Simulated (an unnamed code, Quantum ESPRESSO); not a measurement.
# AlCu in the L11 ordering: electron–phonon coupling with Quantum ESPRESSO, part 3 of 4

Each step names its level of theory.

So far, highest frequency, solved or plainly interpolated (cm⁻¹): step 4 (second program, linear response: Methfessel–Paxton smearing …) 341. The relaxed cell has a = 2.784, c = 12.335 Å (conventional setting).

The structure was built from a prototype and need not be the compound's stable phase.

## (5) Resistivity: Methfessel–Paxton smearing of 0.2 eV

The cheapest meshes give a first estimate and the cost of a run.

This step: DFT PBE, scalar-relativistic, plane waves, PAW (unnamed code).

Contents of input.yaml:

```yaml
crystal:
  lattice:
    - [3.6864419997, 1.7177203282, 1.7177203282]
    - [1.7177203282, 3.6864419997, 1.7177203282]
    - [1.7177203282, 1.7177203282, 3.6864419997]
  atoms:
    - { symbol: Al, position: [0.0, 0.0, 0.0] }
    - { symbol: Cu, position: [0.5, 0.5, 0.5] }
kpoints:
  mp_grid: { grid: [6, 6, 6] }
hamiltonian:
  xc: pbe
scf:
  occupations: { method: methfessel_paxton, width: 0.2 }
output:
  eigenvalues: true
phonons:
  method: dfpt
  qmesh: [2, 2, 2]
  temperatures: { t_max: 1000, t_step: 50 }
  qpath:
    path:
      - [[0.0, 0.0, 0.0], [0.5, 0.5, 0.5], [0.80786164, 0.19213836, 0.5]]
      - [[0.5, -0.19213836, 0.19213836], [0.5, 0.0, 0.0], [0.0, 0.0, 0.0], [0.34606918, -0.34606918, 0.0]]
      - [[0.65393082, 0.0, 0.34606918], [0.5, 0.0, 0.5], [0.0, 0.0, 0.0]]
    npoints: 10
  electrical_resistivity:
    mesh: [12, 12, 12]
    temperatures: [20.0, 50.0, 77.0, 100.0, 150.0, 200.0, 300.0, 400.0, 600.0, 800.0]
  electron_occupations: "off"
```

On the command line:

```console
$ dft run input.yaml --threads 4 --pin off --max-ram 8192MiB --backend cpu --events-out ev --progress --plain --runs-dir out
```

Numbers of over 12 decimals in the logs are rounded to 6 here.

What it wrote:

```text
[...]
Crystal: 2 atoms, lattice volume = 27.603 Å³
Basis set: ecut = 420 eV, 541 PW (Γ), exchange–correlation on 60×60×60 points (8 copies of the dense FFT grid, shifted against one another)
Bands: 15, of which v1, the nominal top of the filled ones, is band 11 counted from 1 (10 counted from 0)
Symmetry: 12 space group operations
k-points: 32 of 216
[...]
SCF iter   1: F=—  HF=-7162.851620 eV  |F-HF|=—  |Δ(HF+E_count)|=         —  Δρ=3.68e-3  dr2=5.27e-3  ethr=1.77e-3  ⟨swp⟩=4.1  Hψ=2146  notcnv=0
[...]
SCF iter   8: F=-7162.850347 eV  HF=-7162.850347 eV  |F-HF|=6.37e-12  |Δ(HF+E_count)|=  3.52e-10  S|Δr|=    0.00e0  Δρ=1.50e-7  dr2=5.15e-12  ethr=1.00e-12  ⟨swp⟩=4.3  Hψ=2396  notcnv=0
SCF 1 converged in 8 iterations: F = -7162.850347 eV  dr2 = 5.15e-12
[...]
iter 1 solved again at ethr=3.21e-9 eV; its pass at ethr=3.10e-3 eV (dr2=7.07e-7 eV) is discarded
SCF iter   1: F=—  HF=-7162.850347 eV  |F-HF|=—  |Δ(HF+E_count)|=         —  Δρ=1.26e-7  dr2=3.40e-12  ethr=3.21e-9  ⟨swp⟩=3.3  Hψ=3620  notcnv=0
eigensolver tolerance schedule: the retry pair's looser diagonalisation over-reported the residual by 207724.17 of it (diagonalisation noise at 0.27 of the residual, at the tolerance the schedule requests for it); recorded, not acted on — ethr = c·dr2/N_el stays at c = 1.0e-1
[...]
SCF iter   2: F=-7162.850347 eV  HF=-7162.850347 eV  |F-HF|=2.73e-12  |Δ(HF+E_count)|=  1.64e-10  S|Δr|=    0.00e0  Δρ=5.56e-8  dr2=3.69e-13  ethr=1.00e-12  ⟨swp⟩=5.6  Hψ=1893  notcnv=0
SCF 2 converged in 2 iterations: F = -7162.850347 eV  dr2 = 3.69e-13
phonons: the bands overlap, so this run is a metal and interpolates without the dipole-dipole term. If the crystal is really an insulator or semiconductor, its LO-TO splitting is missing
NSCF: frozen V_eff on 32 k-points
[...]
DFPT response loops at q = (0, 0, 0) (fractional): preconditioner auto → Kerker (q_TF=auto, 2.627 Å⁻¹) (partly filled bands, converged f_vac=0.000); β = 1.00, the filter's whole step (`scf.mixing.beta` (0.50) is not read by the response loops under this deck's `scf.mixing.preconditioner`; to damp them name `kerker` or `kerker_dos`, under which they read `scf.mixing.beta`, and type it under 1.00, their step now; both keys bind the ground state too); Broyden in place of MSR1
[...]
SCF iter   1: F=—  HF=-7162.851620 eV  |F-HF|=—  |Δ(HF+E_count)|=         —  Δρ=3.68e-3  dr2=5.27e-3  ethr=1.77e-3  ⟨swp⟩=4.1  Hψ=2146  notcnv=0
[...]
SCF iter   8: F=-7162.850347 eV  HF=-7162.850347 eV  |F-HF|=6.37e-12  |Δ(HF+E_count)|=  3.52e-10  S|Δr|=    0.00e0  Δρ=1.50e-7  dr2=5.17e-12  ethr=1.00e-12  ⟨swp⟩=2.0  Hψ=1465  notcnv=0
SCF 3 converged in 8 iterations: F = -7162.850347 eV  dr2 = 5.17e-12
[...]
SCF converged after 8 iterations
Stability not checked: this state was not tested for a lower state beside it, because cold or Methfessel-Paxton smearing, or corrected tetrahedra, fill the levels in a way that the test cannot read (fill_not_monotonic; see scf.lower_state_search)
Free energy (F): -7162.850347 eV
[...]
Internal energy: -7162.846952 eV  (E = F + TS)
E sigma→0 (E₀):  -7162.849499 eV
Entropy (-TS):   -0.003395 eV (-1.698 meV/atom)
Fermi energy:    11.976197 eV
[...]
--- Band table (eV; the first three rows and the last of 32) ---
  k-point 0: bands = [... 7 lower, 8.6900, 9.0134, 9.0134, 9.5145, 12.6593, 25.4865, 25.4865, 25.4983]
  k-point 1: bands = [... 7 lower, 8.5770, 8.8815, 8.9712, 10.5823, 13.3483, 19.5531, 22.8452, 23.8930]
  k-point 2: bands = [... 7 lower, 8.5891, 8.8404, 9.3451, 12.0104, 13.3844, 16.2826, 18.8037, 21.4083]
  k-point 31: bands = [... 7 lower, 8.6879, 8.6879, 9.0379, 9.0379, 20.0012, 22.7238, 24.5042, 24.5042]
--- Phonons (Γ-DFPT): 2 representative perturbations + reference (Σ response iterations 9) ---
  ASR residual: 7.728e-5 → 0.000e0 eV/Å²; symmetrization residual: 2.130e-7 eV/Å²
  ASR residual per site (eV/Å²): 2.06e-5 7.73e-5
  Γ frequencies (cm⁻¹): 0.00 0.00 0.00 169.38 169.38 292.93
--- Phonons (arbitrary-q DFPT): 4 irreducible q on the 2×2×2 mesh ---
  q = [0.0000, 0.0000, 0.0000] (star 1, of the zone-centre solve; hermiticity 1.28e-7, symmetrization 1.18e-12): -0.00 -0.00 0.00 169.38 169.38 292.93
  q = [0.0000, 0.0000, -0.5000] (star 3, 4 solved perturbations in 360 linear systems a pass and spin channel, the states on 112 of 216 k-point pairs; hermiticity 2.53e-8, symmetrization 3.57e-13): 98.37 146.50 155.78 216.51 256.51 303.62
[...]
q = [-0.5000, -0.5000, -0.5000] (star 1, 2 solved perturbations on 68 of 216 k-point pairs; hermiticity 1.62e-12, symmetrization 2.66e-12): 95.28 95.28 147.50 147.50 169.16 255.95
  sum rule: each row above includes the acoustic sum rule's correction from the zone centre's row sums; it moved no ω² by more than (0.66 cm⁻¹)²
  mesh force constants: q→R imaginary residual 1.80e-17; ASR residual 7.728e-5 → 0.000e0 eV/Å²; symmetrization residual 2.665e-15 eV/Å²
  interpolated dispersion: 73 rows × 6 modes
  density of states and harmonic sums: on the 26×26×26 q-mesh, interpolated from the force constants of a 2×2×2 supercell (no non-analytic term)
  largest difference from the sums on the solved wave vectors: F 7.12e-2 eV, S 1.04e-4 and C_V 3.23e-5 eV/K
  zero-point energy: 0.068143 eV/cell   skipped modes (ω ≤ 0): 3   left out of the sums: 2.84e-5 of the cell's modes: C_V's classical limit lies that fraction below 3 k_B per atom; for a crystal, a wire or a layer, F and S can be off by more, and a phonons.interpolated_qmesh denser along its periods is the remedy for the sampling
--- Electrical resistivity: potentials and phonons of a 2×2×2 supercell ---
  scattering by harmonic phonons alone, with no dipole-dipole term; scattering by other electrons, impurities, surfaces and spin disorder is left out, and so is spin–orbit coupling
  the resistivity is that of a variational response, whose dependence on the energy is improved iteratively
  at the Fermi level of each mesh (of a tensor a third of its trace):
           mesh   spin    states/(eV spin)  plasma energy (eV)         λ      λ_tr    ħω_log (meV)
       12×12×12                     0.3140              8.2455    0.2907    0.3078          19.286
          6×6×6                     0.2960              7.8100    0.2688    0.2942          18.881
          3×3×3                     0.3010              8.1853    0.2719    0.3175          18.978
  resistivity on the deck's mesh, µΩ·cm:
     T (K)       trace/3  mesh converged            xx            yy            zz    lowest order   relaxation time
     20.00     8.0702e-3              no     8.0702e-3     8.0702e-3     8.0702e-3       1.6324e-2         9.0515e-3
     50.00     2.2944e-1              no     2.2944e-1     2.2944e-1     2.2944e-1       2.9286e-1         2.1029e-1
     77.00     6.4384e-1              no     6.4384e-1     6.4384e-1     6.4384e-1       7.2647e-1         5.7812e-1
    100.00      1.0785e0              no      1.0785e0      1.0785e0      1.0785e0        1.1655e0         9.7946e-1
    150.00      2.1118e0              no      2.1118e0      2.1118e0      2.1118e0        2.1873e0          1.9664e0
    200.00      3.1437e0              no      3.1437e0      3.1437e0      3.1437e0        3.2077e0          2.9656e0
    300.00      5.1240e0              no      5.1240e0      5.1240e0      5.1240e0        5.1852e0          4.8824e0
    400.00      7.0356e0              no      7.0356e0      7.0356e0      7.0356e0        7.1070e0          6.7269e0
    600.00      1.0780e1              no      1.0780e1      1.0780e1      1.0780e1        1.0882e1          1.0331e1
    800.00      1.4493e1              no      1.4493e1      1.4493e1      1.4493e1        1.4632e1          1.3900e1
  mean free path at 20 K (of a tensor a third of its trace): 13977 nm by what each carries, 10361 by the Fermi surface alone
[...]
the resistivity times a path that all electrons share, by the Fermi surface of the deck's mesh alone (a third of the trace): 8.346e-16 Ω·m²
  not converged in the mesh (λ; λ_tr; the resistivity at 20 K by 23.95 %; the resistivity at 50 K by 17.15 %; the resistivity at 77 K by 16.07 %; the resistivity at 100 K by 15.09 %; the resistivity at 150 K by 13.90 %; the resistivity at 200 K by 13.28 %; the resistivity at 300 K by 12.68 %; the resistivity at 400 K by 12.58 %; the resistivity at 600 K by 12.99 %; the resistivity at 800 K by 13.48 %): between neighb [...]
  vibrations of 8 cells: unjudged by the run; compare a larger repeat
  the changes of the potential over all sites missed a rigid shift's by 0.00 % (the site terms' by 0.04 %)
  between the force constants' wavevectors the phonons are obtained by Fourier interpolation alone: phonons.electron_occupations is off
```

It took 44 s on 4 threads of Arm Neoverse V2, shared host; peak memory 0.59 GiB.

Numbers from this step:

```
zero point energy                                                              : 0.06814 eV/cell
share of imaginary modes in the plain interpolation between solved wavevectors : 0
highest frequency, solved or plainly interpolated                              : 318.1 cm⁻¹
Debye temperature (second moment)                                              : 367 K
resistivity at 300 K                                                           : 5.124 μΩ cm, mean of the axes
coupling constant λ                                                            : 0.2907
density of states at the Fermi level                                           : 0.314 states/eV a spin and cell
log mean phonon energy ħω_log                                                  : 19.29 meV
transport coupling constant λ_tr                                               : 0.3078, 0.3078, 0.3078 (xx, yy, zz)
Drude plasma energy                                                            : 8.245, 8.245, 8.245 eV (xx, yy, zz)
resistivity times mean free path                                               : 8.346, 8.346, 8.346 × 10⁻¹⁶ Ω m² (xx, yy, zz)
second-moment phonon energy ħω₂                                                : 24.66 meV, from the broadened α²F curve
coupling λ by branch                                                           : 0.0704, 0.0497, 0.0253, 0.0271, 0.0536, 0.0647 (branches by rank of frequency)
```

Solved on the 2×2×2 mesh alone; all other wavevectors are interpolated. The phonon branches at the labelled points (cm⁻¹):

```
     point  branch 1  branch 2  branch 3  branch 4  branch 5  branch 6
         Γ         0         0         0       169       169       293
         T        95        95       148       148       169       256
        H2       108       128       151       256       275       290
jump to H0       108       128       151       256       275       290
         L        98       146       156       216       256       304
         Γ         0         0         0       169       169       293
        S0       108       131       150       262       272       288
jump to S2       108       131       150       262       272       288
         F       105       108       145       221       267       318
         Γ         0         0         0       169       169       293
```

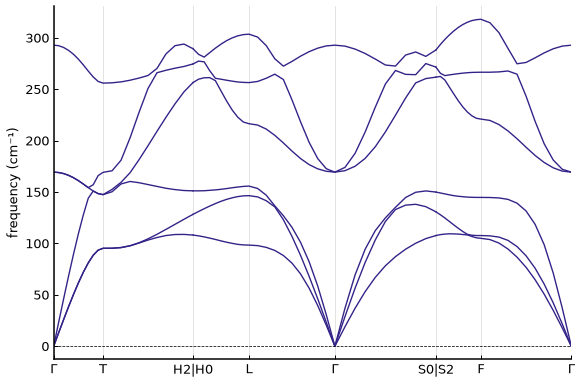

Phonon branches along the path.

The Eliashberg function α²F has structure finer than the step of the table below, so its rows give means over 2 meV, whole bins alone (the curve runs from 0.154 to 39.3 meV). Peaks (meV: height): α²F 12.8: 0.200, 18.6: 0.104, 32.8: 0.499, 34.0: 0.261, 35.9: 0.290; α²F tr 12.8: 0.257, 18.6: 0.128, 32.8: 0.477, 34.0: 0.221, 35.9: 0.251.

Table of Eliashberg function α²F by phonon energy; means over each step:

```
phonon energy (meV)      α²F   α²F tr
                  2   2.6e-4   1.7e-4
                  4  0.00373  0.00260
                  6   0.0111   0.0107
                  8   0.0248   0.0283
                 10   0.0507   0.0639
                 12    0.146    0.189
                 14   0.0802    0.101
                 16   0.0553   0.0645
                 18   0.0617   0.0733
                 20   0.0189   0.0219
                 22   0.0172   0.0176
                 24   0.0364   0.0378
                 26   0.0656   0.0705
                 28   0.0901   0.0896
                 30   0.0980   0.0949
                 32    0.258    0.236
                 34    0.218    0.183
                 36    0.250    0.210
                 38    0.129   0.0978
```

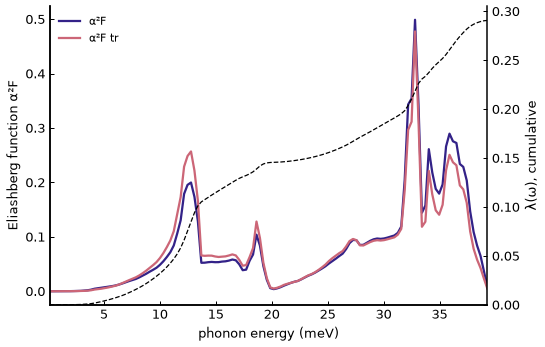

Eliashberg function α²F against phonon energy. The dashed line is the running λ.

Phonon-limited, linearised Boltzmann equation on a 12x12x12 mesh. Resistivity, along x against temperature:

```
temperature (K)  resistivity, along x (μΩ cm)
             20                       0.00807
             50                         0.229
             77                         0.644
            100                          1.08
            150                          2.11
            200                          3.14
            300                          5.12
            400                          7.04
            600                          10.8
            800                          14.5
```

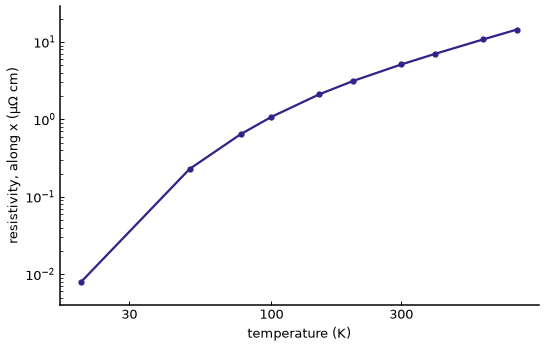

Resistivity, along x against temperature.

The crystal's axes do not lie along x, y and z, so these columns mix them; the principal values at 300 K are 4.82, 4.82 and 5.74 μΩ cm. Resistivity, by row:

```
T (K)  ρ_xx (μΩ cm)     ρ_yy     ρ_zz  ρ by Ziman's lowest order, mean  ρ by relaxation times, mean  within 2 % of the coarser mesh
   20       0.00807  0.00807  0.00807                          0.01632                     0.009052                              no
   50        0.2294   0.2294   0.2294                           0.2929                       0.2103                              no
   77        0.6438   0.6438   0.6438                           0.7265                       0.5781                              no
  100         1.079    1.079    1.079                            1.166                       0.9795                              no
  150         2.112    2.112    2.112                            2.187                        1.966                              no
  200         3.144    3.144    3.144                            3.208                        2.966                              no
  300         5.124    5.124    5.124                            5.185                        4.882                              no
  400         7.036    7.036    7.036                            7.107                        6.727                              no
  600         10.78    10.78    10.78                            10.88                        10.33                              no
  800         14.49    14.49    14.49                            14.63                         13.9                              no
```

(Continued in part 4 of 4.)

[Logs are printed without paths, hosts, clocks, repeated set-up lines and the standing remarks that a program may print on its own settings, such as how far it seeks lower states.]

[Hosts, paths, dates, database ids (printed as entryN), source tags and the programs' standing remarks are cut or masked in the printed files.]

[This study's Quantum ESPRESSO runs used version 7.5.]
